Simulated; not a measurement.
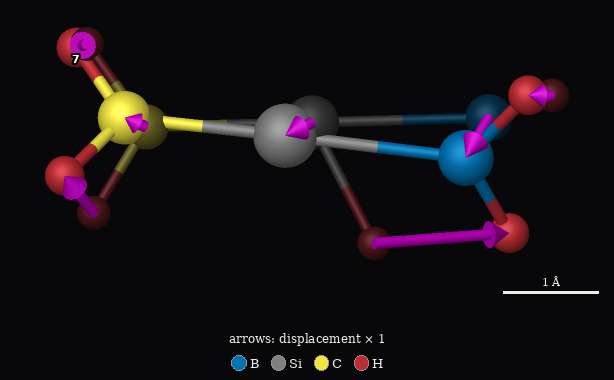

This is a relaxation of CH4BSi (multiplicity 2). The starting structure is drawn faded, the final one solid; purple arrows show the displacements, at their true length. The two geometries are superimposed by the best rigid fit.

A ball-and-stick model, seen face on.

The run was meant to prepare an end point of a later path (hydrogen shift) calculation, from a guessed geometry; whether the relaxed structure still is that end point isn't judged here.

Level of theory: UKS PBE0-D4/cc-pVDZ. Settings: collinear spin; force threshold 0.02 eV/Å; at most 50 steps.

### Atoms of which element are displaced furthest, and by how much?

Hydrogen: up to 1.63 Å, against 0.57 Å for boron.

### What did the optimiser do to the structure, and how much energy did it gain?

The largest move after the best rigid fit is that of an H atom, 1.63 Å. By element the largest moves are H 1.63 Å, B 0.57 Å, Si 0.36 Å, C 0.26 Å. Among the contacts that change: H–Si 1.440 → 2.695 Å, B–H 1.815 → 1.203 Å, C–Si 1.753 → 1.703 Å, B–Si 1.869 → 1.915 Å. New bonds form: B–H (1.82 → 1.20 Å). Bonds break: H–Si (1.44 → 2.69 Å). Bond angles that change, for instance: Si–B–H 120.6° → 117.8°, H–C–H 114.5° → 117.1°. Over 19 accepted moves (20 points after the start) the energy falls by 36.9 kcal/mol. The largest force component goes from 2.6 to 0.0071 eV/Å. The line search rejected the trial step at point 13 of the run, counted from 0.

Time and hardware: the PBE0-D4/cc-pVDZ relaxation behind this (7 atoms in its input) took 42 s of wall time on 2 threads of Arm Neoverse V1, with a peak memory of 0.15 GiB. Launch command: `dft run input.yaml --threads 2 --pin off --max-ram 3072MiB --backend cpu --events-out ev --progress --plain --runs-dir out`. The host was shared with other jobs. The program was a development build.
